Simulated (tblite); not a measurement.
**C6H8AlNO2: geometry relaxation**

C6H8AlNO2, computed with GFN2-xTB geometry optimisation, gas phase (tblite 0.8.0).

It belongs to a series of runs on one base structure; here: H on C replaced by OCHO.

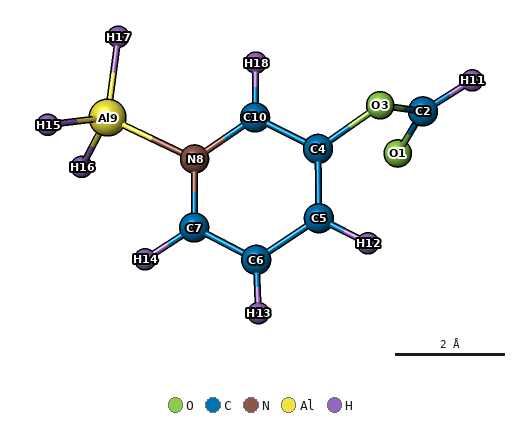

Figure 1. The input geometry (ball-and-stick view, seen at a tilt; atoms are numbered from 1 in the order of the input). Sticks mark near contacts.

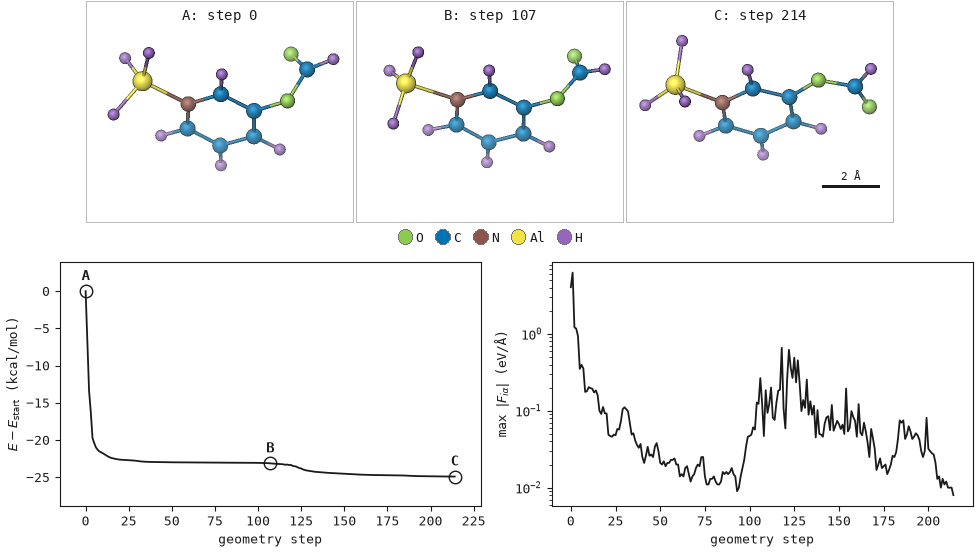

Figure 2. Frames of the relaxation (ball-and-stick view, seen at a tilt) above the curves, on which the letters mark them (steps are counted from 0).

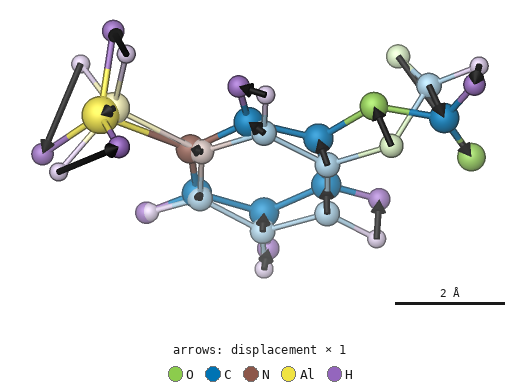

Figure 3. Start (faint) and end (solid) with the displacements as black arrows, at true length (ball-and-stick view, seen at a tilt). The two geometries are laid on each other by the best rigid fit. After 214 geometry steps the energy has fallen by 24.9 kcal/mol. Largest force component: 4.1 eV/Å at the start, 0.008 eV/Å at the end. The atom that moves furthest after the best rigid fit is O1 (2.33 Å). Largest moves by element: O 2.33 Å, H 1.88 Å, C 0.69 Å, Al 0.33 Å, N 0.26 Å. Among the contacts that change: N8–Al9 1.909 → 2.003 Å, C2–O3 1.419 → 1.333 Å, O1–C2 1.261 → 1.192 Å, N8–C10 1.357 → 1.317 Å. Among the angles that change: N8–Al9–H17 112.8° → 97.7°, O3–C2–H11 121.4° → 107.0°, O1–C2–O3 114.7° → 128.4°. (Atoms are counted from 1 in the order of the input.)

The input that produced these results follows, with the program's output.

Input:
```
{"job": {"kind": "relax", "xc": "GFN2-xTB", "basis": "xTB"}, "charge": 0, "multiplicity": 1}
O     -2.667900    -1.253300    -0.883100
C     -3.087300    -1.162900     0.303200
O     -2.265700    -0.392400     1.165600
C     -1.142800     0.186800     0.552500
C     -1.188500     1.434800    -0.024600
C     -0.055600     1.975100    -0.623100
C      1.097900     1.208000    -0.584200
N      1.120800    -0.006100     0.004900
Al     2.737800    -1.020100     0.019300
C      0.027400    -0.564100     0.584200
H     -3.983000    -1.654900     0.666100
H     -2.102200     2.028100    -0.053900
H     -0.119900     2.943500    -1.057800
H      1.985300     1.624300    -1.041100
H      3.865200    -0.104200     0.667200
H      3.157400    -1.263000    -1.500900
H      2.575900    -2.428900     0.745400
H      0.036500    -1.544400     1.048500
```

The first line tells a small driver script what to run in tblite; the rest is the geometry in Å.

Launched with:
```bash
OMP_NUM_THREADS=1 python <driver script> task.json out
```

The program's output:
```
step      E/eV     max force
  0    -789.98980    5.747
  1    -790.27655    6.501
  2    -790.57044    1.393
  3    -790.69437    1.217
  4    -790.84548    0.990
  5    -790.87508    0.424
  6    -790.90030    0.450
  7    -790.91361    0.393
  8    -790.92326    0.216
  9    -790.92854    0.211
 10    -790.93414    0.237
 11    -790.93997    0.217
 12    -790.94650    0.250
 13    -790.95260    0.222
 14    -790.95760    0.250
 15    -790.96129    0.221
 16    -790.96400    0.135
 17    -790.96619    0.112
 18    -790.96818    0.129
 19    -790.96990    0.113
 20    -790.97115    0.102
 21    -790.97195    0.062
 22    -790.97248    0.058
 23    -790.97290    0.053
 24    -790.97334    0.057
 25    -790.97391    0.054
 26    -790.97462    0.067
 27    -790.97541    0.066
 28    -790.97626    0.076
 29    -790.97731    0.110
 30    -790.97866    0.116
 31    -790.98018    0.111
 32    -790.98147    0.103
 33    -790.98235    0.074
 34    -790.98299    0.058
 35    -790.98355    0.054
 36    -790.98398    0.050
 37    -790.98430    0.042
 38    -790.98457    0.041
 39    -790.98481    0.040
 40    -790.98501    0.034
 41    -790.98517    0.031
 42    -790.98530    0.029
 43    -790.98545    0.039
 44    -790.98559    0.030
 45    -790.98572    0.028
 46    -790.98584    0.027
 47    -790.98599    0.040
 48    -790.98618    0.045
 49    -790.98637    0.039
 50    -790.98653    0.029
 51    -790.98665    0.024
 52    -790.98674    0.024
 53    -790.98682    0.021
 54    -790.98691    0.025
 55    -790.98703    0.028
 56    -790.98718    0.029
 57    -790.98734    0.028
 58    -790.98749    0.032
 59    -790.98761    0.026
 60    -790.98770    0.025
 61    -790.98777    0.018
 62    -790.98782    0.015
 63    -790.98786    0.015
 64    -790.98790    0.020
 65    -790.98796    0.022
 66    -790.98802    0.018
 67    -790.98807    0.016
 68    -790.98810    0.019
 69    -790.98814    0.019
 70    -790.98820    0.021
 71    -790.98828    0.022
 72    -790.98838    0.025
 73    -790.98849    0.030
 74    -790.98859    0.032
 75    -790.98865    0.019
 76    -790.98868    0.012
 77    -790.98870    0.011
 78    -790.98872    0.014
 79    -790.98874    0.015
 80    -790.98877    0.015
 81    -790.98880    0.013
 82    -790.98882    0.012
 83    -790.98884    0.013
 84    -790.98887    0.014
 85    -790.98890    0.018
 86    -790.98894    0.018
 87    -790.98898    0.017
 88    -790.98903    0.018
 89    -790.98908    0.018
 90    -790.98912    0.022
 91    -790.98917    0.020
 92    -790.98921    0.017
 93    -790.98924    0.011
 94    -790.98926    0.012
 95    -790.98928    0.018
 96    -790.98933    0.024
 97    -790.98941    0.027
 98    -790.98955    0.035
 99    -790.98973    0.048
100    -790.98997    0.050
101    -790.99026    0.057
102    -790.99062    0.073
103    -790.99106    0.074
104    -790.99154    0.136
105    -790.99162    0.150
106    -790.99168    0.272
107    -790.99292    0.129
108    -790.99362    0.055
109    -790.99444    0.189
110    -790.99488    0.113
111    -790.99577    0.126
112    -790.99621    0.204
113    -790.99670    0.091
114    -790.99750    0.096
115    -790.99897    0.140
116    -791.00107    0.200
117    -790.99966    0.208
118    -791.00254    0.679
119    -791.00165    0.166
120    -791.00744    0.076
121    -791.00964    0.263
122    -791.01128    0.638
123    -791.01562    0.374
124    -791.02064    0.270
125    -791.02241    0.524
126    -791.02808    0.284
127    -791.03086    0.478
128    -791.03392    0.231
129    -791.03538    0.113
130    -791.03692    0.148
131    -791.03837    0.111
132    -791.04019    0.279
133    -791.04195    0.093
134    -791.04280    0.145
135    -791.04377    0.094
136    -791.04457    0.126
137    -791.04541    0.052
138    -791.04597    0.107
139    -791.04663    0.063
140    -791.04737    0.061
141    -791.04831    0.056
142    -791.04888    0.076
143    -791.04961    0.088
144    -791.05037    0.100
145    -791.05112    0.072
146    -791.05154    0.154
147    -791.05191    0.056
148    -791.05225    0.064
149    -791.05322    0.085
150    -791.05378    0.086
151    -791.05456    0.076
152    -791.05506    0.084
153    -791.05574    0.060
154    -791.05613    0.258
155    -791.05682    0.066
156    -791.05718    0.068
157    -791.05749    0.121
158    -791.05770    0.101
159    -791.05823    0.097
160    -791.05868    0.056
161    -791.05906    0.192
162    -791.05948    0.070
163    -791.05985    0.068
164    -791.06022    0.100
165    -791.06041    0.076
166    -791.06058    0.055
167    -791.06071    0.025
168    -791.06083    0.086
169    -791.06104    0.047
170    -791.06123    0.035
171    -791.06143    0.020
172    -791.06151    0.025
173    -791.06161    0.026
174    -791.06174    0.022
175    -791.06182    0.026
176    -791.06191    0.025
177    -791.06196    0.021
178    -791.06202    0.021
179    -791.06210    0.026
180    -791.06222    0.028
181    -791.06238    0.029
182    -791.06260    0.030
183    -791.06289    0.052
184    -791.06327    0.076
185    -791.06378    0.078
186    -791.06439    0.076
187    -791.06514    0.054
188    -791.06576    0.056
189    -791.06625    0.066
190    -791.06655    0.062
191    -791.06676    0.063
192    -791.06694    0.064
193    -791.06711    0.064
194    -791.06728    0.056
195    -791.06747    0.046
196    -791.06769    0.031
197    -791.06793    0.030
198    -791.06815    0.036
199    -791.06823    0.114
200    -791.06849    0.035
201    -791.06864    0.036
202    -791.06895    0.032
203    -791.06906    0.032
204    -791.06922    0.023
205    -791.06938    0.016
206    -791.06943    0.015
207    -791.06947    0.012
208    -791.06951    0.016
209    -791.06953    0.011
210    -791.06955    0.017
211    -791.06957    0.011
212    -791.06959    0.011
213    -791.06961    0.011
214    -791.06962    0.008
```

Trajectory as extended XYZ (Å, eV, eV/Å), 6 of the 215 frames kept, from step=0 to step=214:
```
18
Properties=species:S:1:pos:R:3:forces:R:3 step=0 energy=-789.98980
O    -2.6679   -1.2533   -0.8831   -2.1530  -0.0480   3.9940
C    -3.0873   -1.1629    0.3032    4.0590   1.2220  -3.8800
O    -2.2657   -0.3924    1.1656   -1.8490  -0.9360  -0.9040
C    -1.1428    0.1868    0.5525   -0.7210  -1.0580   0.6640
C    -1.1885    1.4348   -0.0246   -0.5700   0.7240  -0.2990
C    -0.0556    1.9751   -0.6231   -0.0350  -0.9500   0.6150
C     1.0979    1.2080   -0.5842   -0.6690  -0.4530   0.4320
N     1.1208   -0.0061    0.0049   -0.7190   0.2510   0.1240
Al    2.7378   -1.0201    0.0193    2.0800  -1.2420  -0.2620
C     0.0274   -0.5641    0.5842    0.6810   1.6900  -1.0480
H    -3.9830   -1.6549    0.6661    0.2590   0.3460   0.4930
H    -2.1022    2.0281   -0.0539    0.0830  -0.3790   0.1620
H    -0.1199    2.9435   -1.0578    0.2030   0.3830  -0.2830
H     1.9853    1.6243   -1.0411    0.3330  -0.5850   0.1650
H     3.8652   -0.1042    0.6672   -0.4850   0.2830   0.1170
H     3.1574   -1.2630   -1.5009   -0.4890   0.2980  -0.0020
H     2.5759   -2.4289    0.7454   -0.5080   0.3210   0.1170
H     0.0365   -1.5444    1.0485    0.5000   0.1350  -0.2040
18
Properties=species:S:1:pos:R:3:forces:R:3 step=43 energy=-790.98545
O    -2.9431   -1.3748   -0.8844   -0.0050  -0.0110   0.0040
C    -3.1033   -1.1564    0.2736    0.0150   0.0110  -0.0340
O    -2.3204   -0.3998    1.0501   -0.0070   0.0160   0.0260
C    -1.1722    0.1472    0.4907   -0.0030  -0.0160  -0.0030
C    -1.1831    1.4150   -0.0768    0.0040  -0.0110   0.0060
C     0.0078    1.9225   -0.5783    0.0000  -0.0120  -0.0130
C     1.1465    1.1425   -0.4992    0.0030  -0.0110   0.0140
N     1.1363   -0.0659    0.0384    0.0050  -0.0070  -0.0020
Al    2.9012   -1.0103   -0.0278   -0.0130  -0.0010  -0.0090
C     0.0172   -0.5709    0.5205    0.0050   0.0040  -0.0070
H    -3.9290   -1.5381    0.8928   -0.0120   0.0140   0.0010
H    -2.0999    1.9830   -0.1241   -0.0010  -0.0120   0.0170
H     0.0422    2.9017   -1.0278   -0.0080   0.0070   0.0000
H     2.1136    1.4614   -0.8668    0.0020  -0.0080  -0.0030
H     3.7515    0.0974    0.7007    0.0000   0.0160  -0.0060
H     3.0209   -1.0701   -1.5979    0.0110   0.0090   0.0150
H     2.5193   -2.3106    0.7679    0.0050  -0.0090  -0.0060
H     0.0856   -1.5674    0.9365   -0.0020   0.0220   0.0000
18
Properties=species:S:1:pos:R:3:forces:R:3 step=86 energy=-790.98894
O    -2.9585   -1.3622   -0.8740   -0.0040  -0.0010   0.0040
C    -3.1332   -1.1246    0.2781    0.0020   0.0090  -0.0090
O    -2.3385   -0.3886    1.0629    0.0020   0.0010   0.0110
C    -1.1782    0.1341    0.5045   -0.0050  -0.0080  -0.0100
C    -1.1741    1.4006   -0.0655    0.0030   0.0010   0.0090
C     0.0173    1.8880   -0.5841   -0.0030  -0.0040  -0.0130
C     1.1434    1.0892   -0.5150   -0.0020  -0.0060  -0.0050
N     1.1209   -0.1151    0.0301   -0.0040  -0.0040  -0.0050
Al    2.9298   -0.9718   -0.0324    0.0060   0.0070   0.0150
C     0.0004   -0.6020    0.5274    0.0000   0.0030   0.0060
H    -3.9857   -1.4673    0.8840    0.0010   0.0000   0.0030
H    -2.0825    1.9829   -0.0987   -0.0030  -0.0080   0.0000
H     0.0589    2.8647   -1.0385    0.0070   0.0060   0.0010
H     2.1119    1.3849   -0.8998   -0.0010   0.0090   0.0040
H     3.6989    0.1699    0.7396   -0.0020  -0.0050   0.0050
H     3.0972   -0.9667   -1.5978    0.0020  -0.0050  -0.0060
H     2.6071   -2.3145    0.7158   -0.0030   0.0020  -0.0080
H     0.0563   -1.5951    0.9516    0.0040   0.0030  -0.0040
18
Properties=species:S:1:pos:R:3:forces:R:3 step=128 energy=-791.03392
O    -3.6254   -0.3905   -0.5580    0.0410  -0.0210   0.2260
C    -3.2977   -0.8009    0.5127    0.0430   0.0130  -0.1740
O    -2.0751   -0.7407    1.0553   -0.0690  -0.0040  -0.0290
C    -1.0501   -0.0943    0.3898   -0.0220   0.0190   0.0080
C    -1.2008    1.1598   -0.1932   -0.0150   0.0140  -0.0090
C    -0.0977    1.7352   -0.8016    0.0110   0.0290  -0.0090
C     1.1009    1.0453   -0.8168   -0.0030  -0.0180   0.0190
N     1.2335   -0.1395   -0.2396    0.0000  -0.0320  -0.0180
Al    3.0341   -0.9178    0.1953   -0.0290   0.0360  -0.0570
C     0.1974   -0.7037    0.3531   -0.0120  -0.0130   0.0400
H    -3.9525   -1.3290    1.2231    0.0040   0.0140  -0.0180
H    -2.1471    1.6760   -0.1722   -0.0440  -0.0290   0.0190
H    -0.1746    2.7147   -1.2427    0.0080   0.0190  -0.0730
H     1.9887    1.4299   -1.2986    0.0410  -0.0230   0.0540
H     3.1223   -0.1746    1.5888    0.0090  -0.0530  -0.0050
H     3.8786   -0.3475   -0.9972    0.0020   0.0390  -0.0070
H     2.6838   -2.4500    0.1742   -0.0210   0.0010   0.0550
H     0.3730   -1.6663    0.8159    0.0550   0.0100  -0.0220
18
Properties=species:S:1:pos:R:3:forces:R:3 step=171 energy=-791.06143
O    -3.8832    0.1594    0.0286    0.0120  -0.0110   0.0100
C    -3.3547   -0.7108    0.6479    0.0150  -0.0030   0.0010
O    -2.0503   -0.9443    0.8009    0.0100   0.0130   0.0090
C    -1.0508   -0.1771    0.2409   -0.0010   0.0000  -0.0130
C    -1.2296    1.0330   -0.4267   -0.0070  -0.0030  -0.0150
C    -0.1090    1.6778   -0.9287   -0.0030   0.0070  -0.0090
C     1.1366    1.1001   -0.7637   -0.0060   0.0000  -0.0080
N     1.2900   -0.0516   -0.1287   -0.0030   0.0150   0.0130
Al    3.0612   -0.9037    0.2567    0.0020   0.0050   0.0170
C     0.2432   -0.6762    0.3725    0.0010   0.0000  -0.0020
H    -3.8898   -1.4935    1.2095   -0.0070  -0.0020   0.0030
H    -2.2133    1.4545   -0.5580   -0.0010   0.0060   0.0080
H    -0.2137    2.6172   -1.4471    0.0030   0.0090  -0.0050
H     2.0485    1.5418   -1.1404    0.0020  -0.0080   0.0040
H     3.1368   -0.5003    1.7775   -0.0100  -0.0070  -0.0030
H     3.9452   -0.1199   -0.7806    0.0000   0.0070   0.0020
H     2.6710   -2.3956   -0.0598   -0.0020  -0.0160  -0.0030
H     0.4530   -1.6045    0.8875   -0.0050  -0.0130  -0.0080
18
Properties=species:S:1:pos:R:3:forces:R:3 step=214 energy=-791.06962
O    -3.8497    0.2816    0.2996    0.0020  -0.0070   0.0010
C    -3.3081   -0.6765    0.7569   -0.0050   0.0060   0.0000
O    -2.0093   -0.9763    0.7462    0.0080   0.0010   0.0010
C    -1.0301   -0.1900    0.1780    0.0010   0.0000  -0.0030
C    -1.2363    0.9875   -0.5393    0.0000   0.0010   0.0020
C    -0.1283    1.6500   -1.0469    0.0000  -0.0030   0.0000
C     1.1341    1.1262   -0.8289   -0.0010   0.0020   0.0000
N     1.3113    0.0057   -0.1469   -0.0040   0.0030   0.0000
Al    3.0189   -0.9232    0.3355    0.0010   0.0020  -0.0020
C     0.2762   -0.6417    0.3464   -0.0010   0.0000   0.0000
H    -3.8243   -1.4951    1.2845   -0.0020   0.0020  -0.0030
H    -2.2306    1.3757   -0.6936    0.0020   0.0000  -0.0010
H    -0.2533    2.5640   -1.6054    0.0000  -0.0060   0.0040
H     2.0381    1.5911   -1.1952    0.0000  -0.0020   0.0010
H     2.8514   -0.8480    1.9018   -0.0010  -0.0030  -0.0010
H     4.0316    0.0437   -0.3760   -0.0010   0.0010  -0.0010
H     2.6918   -2.3194   -0.3199   -0.0020   0.0020   0.0010
H     0.5077   -1.5489    0.8914    0.0010   0.0010   0.0010
```

Summary:

- outcome: converged
- total energy: −791.0696 eV
- hardware: 1 CPU thread, shared host
- wall time: 3.1 s
- peak memory: 0.18 GiB

Hardware: one thread of Arm Neoverse N1. The machine was shared with other jobs.
